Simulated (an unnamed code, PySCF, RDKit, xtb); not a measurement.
# [CH5FSi2]+: a search for the lowest isomer, part 2 of 2

Only the formula [CH5FSi2]+ is given (charge +1, odd number of electrons). Aim: find the structure of lowest free energy at 298.15 K, then its properties.

xtb, the unnamed code and PySCF; isolated molecules. Earlier steps stand in the parts before.

### Step 11. c399b at CCSD(T)/def2-SVP

input.yaml

```yaml
crystal:
  periodic: [false, false, false]
  atoms:
    - symbol: C
      position_ang: [-0.881269, 2.509980, 0.553161]
    - symbol: F
      position_ang: [-2.270414, -0.635615, -1.590542]
    - symbol: Si
      position_ang: [-0.065728, 0.847223, 0.388583]
    - symbol: Si
      position_ang: [-0.889060, -0.845798, -0.838937]
    - symbol: H
      position_ang: [-1.068015, 2.718997, 1.614281]
    - symbol: H
      position_ang: [-1.827154, 2.558592, 0.006848]
    - symbol: H
      position_ang: [-0.204671, 3.285319, 0.171378]
    - symbol: H
      position_ang: [1.225174, 0.511432, 1.020247]
    - symbol: H
      position_ang: [-0.311879, -2.190235, -1.019483]
basis:
  gaussian: {orbitals: def2-SVP}
scf: {omitted_lower_state_checks: [cluster_reference]}
total_charge: 1
magnetization: {spin_polarized: true, initial_magnetization: 1}
correlation: {method: ccsd_t, frozen_orbitals: {F: 1, C: 1, H: 0, Si: 5}}
```

The run is started by

```sh
$ dft run input.yaml --threads 1 --pin off --max-ram 2610MiB --events-out events.jsonl --progress --plain --runs-dir runs
```

Log, shortened:

```text
Warning: RAYON_NUM_THREADS=1 ignored (pool sized by the plan → 1); use --threads N
Functional definition: HF
  name "HF"
[...]
866 factors; integrals over basis functions are off by at most 1.2e-3 eV
[...]
mean field -19525.12427293 eV, -717.5350824256 hartree, gradient 1.2e-6 eV, S^2 0.758449; 0 other end points of the search recorded, 0 dependent functions left out
12 core orbitals not correlated: weight in the atoms' cores, before any rotation towards them, 1.000 or more for the frozen orbitals, at most 0.000 for the correlated occupied ones
reference -19525.12427293 eV, -717.5350824256 hartree; 12, 11 occupied and 65, 66 virtual orbitals, 866 factors
second order -13.28240280 eV of doubles, -0.00000000 eV of singles
cycle   1  -14.02463671 eV  change   -7.4e-1 eV  update   9.8e-2
[...]
cycle  11  -14.53293042 eV  change    2.4e-6 eV  update   1.5e-5
perturbative correction -0.37296548 eV, -0.0137062287 hartree
Total energy: -19540.03016883 eV, -718.0828639965 hartree
Checks for a lower state left out: cluster_reference
```

It took 20 s on 1 thread of Intel Xeon Platinum 8259CL at 2.50GHz (Skylake/Cascade Lake), shared host; peak memory 0.55 GiB.

### Step 12. Putting it together

Energies in kcal/mol from c608b; G adds the thermal terms to the CCSD(T)/def2-SVP + MP2/def2-TZVPP - MP2/def2-SVP energy. The columns left of the relaxed level are at the tight-binding geometries.

| label | SMILES | spin | GFN2-xTB | HF/STO-3G | r2SCAN-D4/def2-SVP | B3LYP/6-31G* | HF/def2-SVP | MP2/def2-SVP | CCSD(T)/def2-SVP + MP2/def2-TZVPP - MP2/def2-SVP | G | share at equilibrium | T1 |
| --- | --- | --- | --- | --- | --- | --- | --- | --- | --- | --- | --- | --- |
| c608b | C[Si](F)[SiH2+] | doublet | 0.0 | 0.0 | 0.0 | 0.0 | 0.0 | 0.0 | 0.0 | 0.0 | 99.2 % | 0.015 |
| c399b | C[SiH][SiH+]F | doublet | -1.9 | 5.1 | 4.2 | 3.9 | 4.1 | 3.7 | 3.2 | 3.1 | 0.5 % | 0.015 |
| c399c | C[SiH][SiH+]F | doublet | -1.5 | 4.4 | 4.4 | 4.4 | 4.7 | 4.2 | 3.7 | 3.4 | 0.3 % | 0.015 |

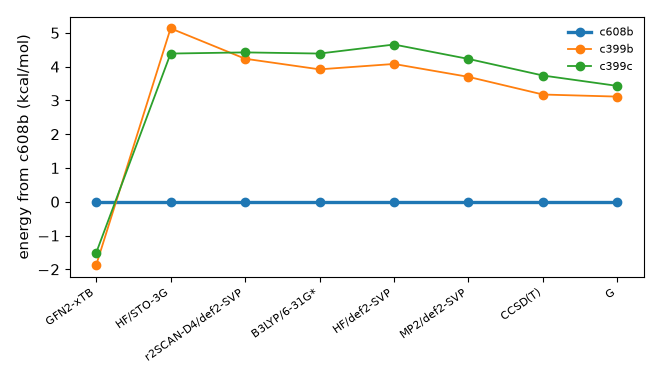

The finalists at each level, measured from c608b.

Lowest found: c608b, `C[Si](F)[SiH2+]`, a doublet of point group C1. Bond lengths: C1–Si3 1.843 Å, F2–Si3 1.588 Å, Si3–Si4 2.264 Å, C1–H5 1.098 Å, C1–H6 1.098 Å, C1–H7 1.095 Å, Si4–H8 1.474 Å, Si4–H9 1.473 Å. Some angles: C1–Si3–F2 115.3°, C1–Si3–Si4 130.0°, F2–Si3–Si4 114.2°, Si3–C1–H5 109.6°, Si3–C1–H6 109.6°, Si3–C1–H7 111.5°, Si3–Si4–H8 116.6°, Si3–Si4–H9 118.3°, H5–C1–H6 107.7°, H5–C1–H7 109.3°.

```xyz
9

C     0.9923   -0.2209   -0.5486
F     3.0291   -2.2142   -0.0058
Si    1.9201   -1.2798    0.6409
Si    1.9111   -1.2796    2.9051
H     1.6949    0.4285   -1.0883
H     0.4884   -0.8551   -1.2900
H     0.2469    0.3974   -0.0378
H     0.8154   -0.5446    3.5614
H     2.6993   -2.3075    3.6062
```

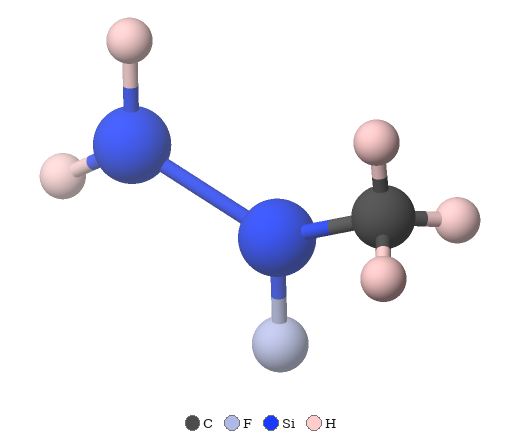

The lowest structure found, seen from a chosen angle (carbon dark grey, fluorine light blue, silicon blue, hydrogen pink).

### Step 13. Density, orbitals and dipole (PBE0/def2-TZVPD)

input.yaml

```yaml
crystal:
  periodic: [false, false, false]
  atoms:
    - {symbol: C, position_ang: [0.992252, -0.220933, -0.548619]}
    - {symbol: F, position_ang: [3.029089, -2.214156, -0.005839]}
    - {symbol: Si, position_ang: [1.920126, -1.279776, 0.640866]}
    - {symbol: Si, position_ang: [1.911072, -1.279637, 2.905064]}
    - {symbol: H, position_ang: [1.694862, 0.428523, -1.088266]}
    - {symbol: H, position_ang: [0.488380, -0.855126, -1.289990]}
    - {symbol: H, position_ang: [0.246939, 0.397388, -0.037837]}
    - {symbol: H, position_ang: [0.815374, -0.544593, 3.561421]}
    - {symbol: H, position_ang: [2.699301, -2.307482, 3.606236]}
basis:
  gaussian: {orbitals: def2-TZVPD}
total_charge: 1
magnetization: {spin_polarized: true, initial_magnetization: 1}
hamiltonian: {xc: {name: PBE0}}
output: {forces: true, orbitals: {seedname: orbitals}}
```

The run is started by

```sh
$ dft run input.yaml --threads 1 --pin off --max-ram 2610MiB --events-out events.jsonl --progress --plain --runs-dir runs
```

Log, shortened:

```text
Warning: RAYON_NUM_THREADS=1 ignored (pool sized by the plan → 1); use --threads N
Functional definition: PBE0
  name "PBE0"
[...]
1218 factors; their error is unknown
[...]
mean field -19574.91738235 eV, -719.3649454457 hartree, gradient 2.9e-5 eV, S^2 0.755577; 0 other end points of the search recorded, 0 dependent functions left out
[...]
reference -19574.91741983 eV, -719.3649468231 hartree; 24, 23 occupied and 184, 185 virtual orbitals, 1218 factors
[...]
Atom 4 at     1.694862     0.428523    -1.088266 Å, force    -0.011944    -0.078000     0.075251 eV/Å
Atom 5 at     0.488380    -0.855126    -1.289990 Å, force     0.056490     0.014124     0.077994 eV/Å
Atom 6 at     0.246939     0.397388    -0.037837 Å, force     0.086286    -0.081690     0.008676 eV/Å
Atom 7 at     0.815374    -0.544593     3.561421 Å, force     0.022448     0.022829     0.006108 eV/Å
Atom 8 at     2.699301    -2.307482     3.606236 Å, force     0.025491     0.025133     0.010941 eV/Å
Dipole moment:    -0.388098     0.339102     0.372892 e Å
```

It took 19 s on 1 thread of Intel Xeon Platinum 8259CL at 2.50GHz (Skylake/Cascade Lake), shared host; peak memory 0.58 GiB.

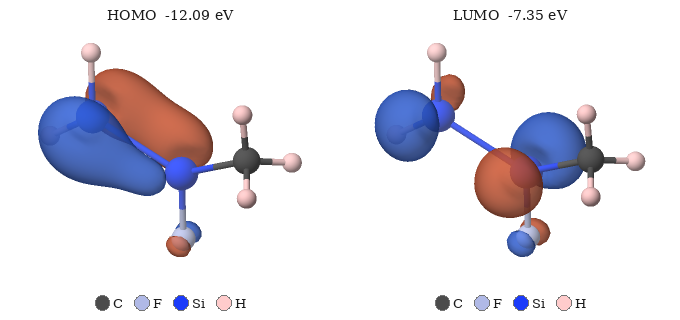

Frontier orbitals of this run (spin up), surfaces at ±0.2 Å^-3/2.

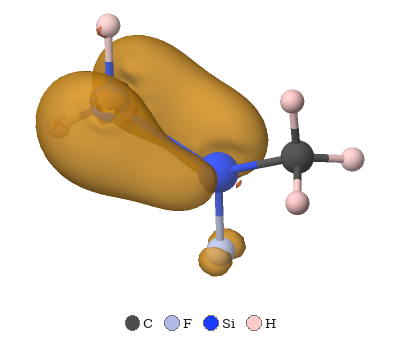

Spin density, surfaces at ±0.03 e/Å³.

### Step 14. Frequencies after a tight-binding relaxation (GFN2-xTB)

start.xyz

```xyz
9
c608b
C      0.992252    -0.220933    -0.548619
F      3.029089    -2.214156    -0.005839
Si     1.920126    -1.279776     0.640866
Si     1.911072    -1.279637     2.905064
H      1.694862     0.428523    -1.088266
H      0.488380    -0.855126    -1.289990
H      0.246939     0.397388    -0.037837
H      0.815374    -0.544593     3.561421
H      2.699301    -2.307482     3.606236
```

The run is started by

```sh
$ xtb start.xyz --gfn 2 --ohess tight --chrg 1 --uhf 1
```

Log, shortened:

```text
[...]
         ::                     SUMMARY                     ::
         :::::::::::::::::::::::::::::::::::::::::::::::::::::
         :: total energy             -12.462074638062 Eh    ::
         :: gradient norm              0.000230827184 Eh/a0 ::
         :: HOMO-LUMO gap              1.428716587143 eV    ::
         ::.................................................::
         :: SCC energy               -12.567410056476 Eh    ::
         :: -> isotropic ES            0.119585359961 Eh    ::
         :: -> anisotropic ES         -0.016887176726 Eh    ::
         :: -> anisotropic XC         -0.006732949969 Eh    ::
         :: -> dispersion             -0.004373252346 Eh    ::
         :: repulsion energy           0.105335418415 Eh    ::
         :: add. restraining           0.000000000000 Eh    ::
         :: total charge               1.000000000000 e     ::
         :::::::::::::::::::::::::::::::::::::::::::::::::::::
[...]
          | TOTAL ENERGY              -12.462074638081 Eh   |
          | TOTAL ENTHALPY            -12.400050459032 Eh   |
          | TOTAL FREE ENERGY         -12.440636193980 Eh   |
          | GRADIENT NORM               0.000230805954 Eh/α |
[...]
```

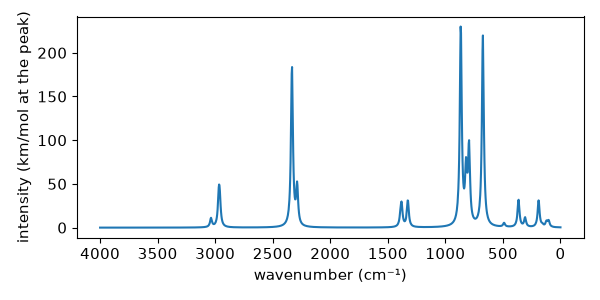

Harmonic infrared spectrum, unscaled, lines broadened by 10 cm⁻¹.

### Step 15. One electron fewer at the same geometry (PBE0/def2-TZVPD)

input.yaml

```yaml
crystal:
  periodic: [false, false, false]
  atoms:
    - symbol: C
      position_ang: [0.992252, -0.220933, -0.548619]
    - symbol: F
      position_ang: [3.029089, -2.214156, -0.005839]
    - symbol: Si
      position_ang: [1.920126, -1.279776, 0.640866]
    - symbol: Si
      position_ang: [1.911072, -1.279637, 2.905064]
    - symbol: H
      position_ang: [1.694862, 0.428523, -1.088266]
    - symbol: H
      position_ang: [0.488380, -0.855126, -1.289990]
    - symbol: H
      position_ang: [0.246939, 0.397388, -0.037837]
    - symbol: H
      position_ang: [0.815374, -0.544593, 3.561421]
    - symbol: H
      position_ang: [2.699301, -2.307482, 3.606236]
basis:
  gaussian: {orbitals: def2-TZVPD}
total_charge: 2
hamiltonian: {xc: {name: PBE0}}
```

The run is started by

```sh
$ dft run input.yaml --threads 1 --pin off --max-ram 2610MiB --events-out events.jsonl --progress --plain --runs-dir runs
```

Log, shortened:

```text
Warning: RAYON_NUM_THREADS=1 ignored (pool sized by the plan → 1); use --threads N
[... 2 set-up lines as earlier in the session ...]
[...]
1218 factors; their error is unknown
[...]
mean field -19560.75252644 eV, -718.8443965923 hartree, gradient 6.2e-5 eV, S^2 0.000000; 0 other end points of the search recorded, 0 dependent functions left out
reference -19560.75256241 eV, -718.8443979142 hartree; 23, 23 occupied and 185, 185 virtual orbitals, 1218 factors
Total energy: -19560.75256241 eV, -718.8443979142 hartree
```

Wall time 10 s (1 thread of Intel Xeon Platinum 8259CL at 2.50GHz (Skylake/Cascade Lake), shared host); peak memory 0.51 GiB.

Difference from the parent: 14.16 eV. Only this spin of the product was run; a higher spin can lie lower.

### Step 16. One electron more at the same geometry (PBE0/def2-TZVPD)

Edit input.yaml of step 15 so:

```diff
@@ -1 +1,4 @@
+basis:
+  gaussian:
+    orbitals: def2-TZVPD
 crystal:
@@ -21,5 +24,8 @@
       position_ang: [2.699301, -2.307482, 3.606236]
-basis:
-  gaussian: {orbitals: def2-TZVPD}
-total_charge: 2
-hamiltonian: {xc: {name: PBE0}}
+magnetization:
+  spin_polarized: false
+  initial_magnetization: 0
+hamiltonian:
+  xc: {name: PBE0}
+scf:
+  lower_state_search: off
```

The run is started by

```sh
$ dft run input.yaml --threads 1 --pin off --max-ram 2610MiB --events-out events.jsonl --progress --plain --runs-dir runs
```

Log, shortened:

```text
Warning: RAYON_NUM_THREADS=1 ignored (pool sized by the plan → 1); use --threads N
[... 2 set-up lines as earlier in the session ...]
[...]
1218 factors; their error is unknown
[...]
mean field -19582.09718597 eV, -719.6287983621 hartree, gradient 2.9e-6 eV, S^2 0.000000; 0 other end points of the search recorded, 0 dependent functions left out
reference -19582.09722575 eV, -719.6287998242 hartree; 24, 24 occupied and 184, 184 virtual orbitals, 1218 factors
Total energy: -19582.09722575 eV, -719.6287998242 hartree
Checks for a lower state left out: stability, starts, cluster_reference, orbital_swaps, neighbouring_geometries, increment
```

Wall time 6 s (1 thread of Intel Xeon Platinum 8259CL at 2.50GHz (Skylake/Cascade Lake), shared host); peak memory 0.51 GiB.

Parent less the species with the added electron: 7.18 eV.

### Step 17. The quartet at the same geometry (PBE0/def2-TZVPD)

Edit input.yaml of step 16 so:

```diff
@@ -1,4 +1 @@
-basis:
-  gaussian:
-    orbitals: def2-TZVPD
 crystal:
@@ -24,8 +21,10 @@
       position_ang: [2.699301, -2.307482, 3.606236]
+basis:
+  gaussian:
+    orbitals: def2-TZVPD
+total_charge: 1
 magnetization:
-  spin_polarized: false
-  initial_magnetization: 0
+  spin_polarized: true
+  initial_magnetization: 3
 hamiltonian:
   xc: {name: PBE0}
-scf:
-  lower_state_search: off
```

The run is started by

```sh
$ dft run input.yaml --threads 1 --pin off --max-ram 2610MiB --events-out events.jsonl --progress --plain --runs-dir runs
```

Log, shortened:

```text
Warning: RAYON_NUM_THREADS=1 ignored (pool sized by the plan → 1); use --threads N
[... 2 set-up lines as earlier in the session ...]
[...]
1218 factors; their error is unknown
[...]
mean field -19569.59539462 eV, -719.1693660040 hartree, gradient 3.4e-5 eV, S^2 3.757395; 4 other end points of the search recorded, 0 dependent functions left out
reference -19569.59543421 eV, -719.1693674590 hartree; 25, 22 occupied and 183, 186 virtual orbitals, 1218 factors
Total energy: -19569.59543421 eV, -719.1693674590 hartree
```

It took 34 s on 1 thread of Intel Xeon Platinum 8259CL at 2.50GHz (Skylake/Cascade Lake), shared host; peak memory 0.59 GiB.

It lies 5.32 eV above the doublet.

### Step 18. Stability of the SCF solution (PBE0/def2-SVP)

run.py

```python
from pyscf import gto, dft

molecule = gto.Mole()
molecule.atom = '''
C        0.992252      -0.220933      -0.548619
F        3.029089      -2.214156      -0.005839
Si       1.920126      -1.279776       0.640866
Si       1.911072      -1.279637       2.905064
H        1.694862       0.428523      -1.088266
H        0.488380      -0.855126      -1.289990
H        0.246939       0.397388      -0.037837
H        0.815374      -0.544593       3.561421
H        2.699301      -2.307482       3.606236
'''
molecule.verbose = 3
molecule.basis = 'def2-svp'
molecule.max_memory = 1860
molecule.charge = 1
molecule.spin = 1
molecule.build()

mf = dft.UKS(molecule)
mf.xc = 'pbe0'
mf = mf.density_fit(auxbasis='def2-universal-jkfit')
mf.max_cycle = 100
mf.grids.level = 3
mf.kernel()
if not mf.converged:
    mf = mf.newton().run(mf.mo_coeff, mf.mo_occ)

e_final = mf.e_tot
print('E(%s) = %.9f' % ('PBE0', e_final))
mo_i, mo_e, stable_i, stable_e = mf.stability(internal=True, external=True, return_status=True)
print('stable: internal', stable_i, 'external', stable_e)
```

The run is started by

```sh
$ OMP_NUM_THREADS=1 python run.py
```

Log:

```text
WARN: HOMO -0.191099220414868 >= LUMO -0.191099220414868

converged SCF energy = -718.984134191208  <S^2> = 0.75439903  2S+1 = 2.0043942
E(PBE0) = -718.984134191
<class 'pyscf.df.df_jk.DFUKS'> wavefunction is stable in the internal stability analysis
<class 'pyscf.df.df_jk.DFUKS'> wavefunction is stable in the real -> complex stability analysis
<class 'pyscf.df.df_jk.DFUKS'> wavefunction has an UHF/UKS -> GHF/GKS instability
stable: internal True external False
```

The stability test raises a flag; for an open shell a flag towards a general spinor solution can be the free rotation of the spin.

### Step 19. What came out

This closing draws on all 2 parts.

| quantity | value |
| --- | --- |
| lowest structure found | C[Si](F)[SiH2+], doublet, C1 |
| next finalist | C[SiH][SiH+]F, doublet, 3.1 kcal/mol higher in G |
| share at equilibrium, among the finalists | 99.2 % |
| funnel | 49 starts, 28 minima at GFN2-xTB, 15 screening runs, 5 relaxed, 3 ranked |
| harmonic wavenumbers, lowest and highest (B3LYP/6-31G*) | 89 and 3149 cm⁻¹ |
| rotational constants, same geometry | 0.2187, 0.09374, 0.06652 cm⁻¹ |
| HOMO energy (highest over α and β) (PBE0/def2-TZVPD) | -12.09 eV |
| LUMO energy (lowest over α and β) (PBE0/def2-TZVPD) | -8.98 eV |
| vertical ionisation energy (to the singlet ion of charge +2) | 14.16 eV |
| vertical recombination energy (electron added) | 7.18 eV |
| vertical quartet less doublet | +5.32 eV |

In words: `C[Si](F)[SiH2+]` comes out lowest. The margin of 3.1 kcal/mol over the next finalist is beyond the usual error of the last level; it says nothing of structures that weren't ranked. HF/STO-3G, r2SCAN-D4/def2-SVP, B3LYP/6-31G*, HF/def2-SVP and MP2/def2-SVP already put its bonding pattern lowest among the structures in one piece; GFN2-xTB favours the doublet C[SiH][SiH+]F. 4 minima inside the window were never screened. The stability test raises a flag; for an open shell a flag towards a general spinor solution can be the free rotation of the spin. Lowest found is not proven lowest: the search is finite, and each finalist counts with one conformer. Patterns outside the rules of the enumeration were met only by chance.
